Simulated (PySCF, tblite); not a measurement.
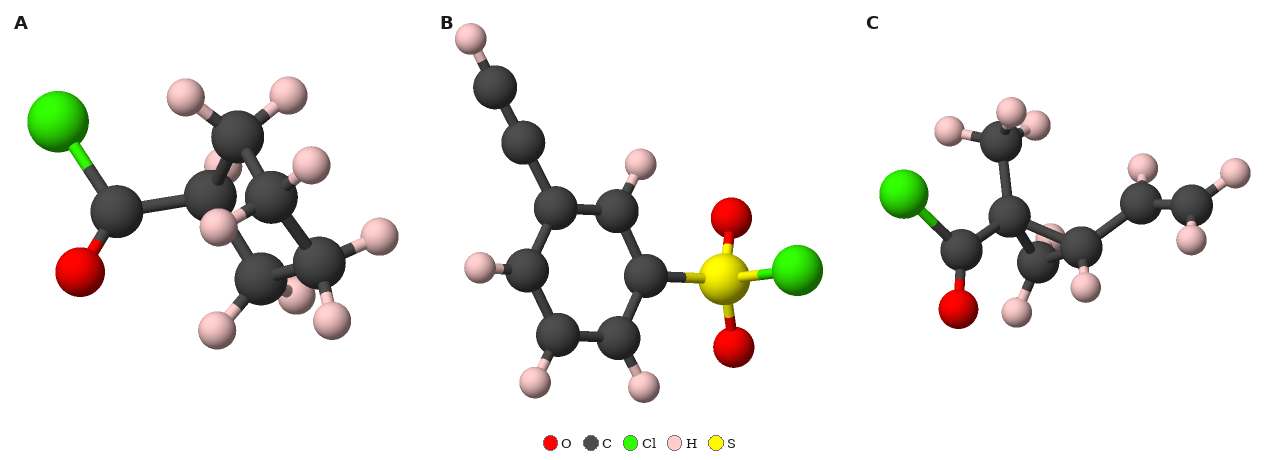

Source: calculation with PySCF and tblite.

```xyz
17
charge 0, multiplicity 1
O     1.5538    1.4932    1.5537
C     1.7720    0.6878    0.7149
Cl    3.3339   -0.1649    0.7151
C     0.8911    0.2125   -0.3971
C     0.3237   -1.1811   -0.0303
C    -1.0602   -0.8780    0.5335
C    -1.5629    0.2292   -0.3866
C    -0.3373    1.1283   -0.5729
H     1.4960    0.1471   -1.3028
H     0.2320   -1.7813   -0.9356
H     0.9632   -1.7146    0.6705
H    -1.7074   -1.7535    0.5341
H    -0.9757   -0.5043    1.5548
H    -2.4091    0.7705    0.0313
H    -1.8675   -0.1980   -1.3431
H    -0.3326    1.6178   -1.5451
H    -0.3200    1.9011    0.1959
```

> Which picture belongs to the input above?

A. The file holds C6H9ClO, `O=C(Cl)C1CCCC1`.

One of the runs behind this, the PBE0/pcSseg-1 NMR shielding run (17 atoms in its input), took 92 s of wall time on one thread (processor not recorded).
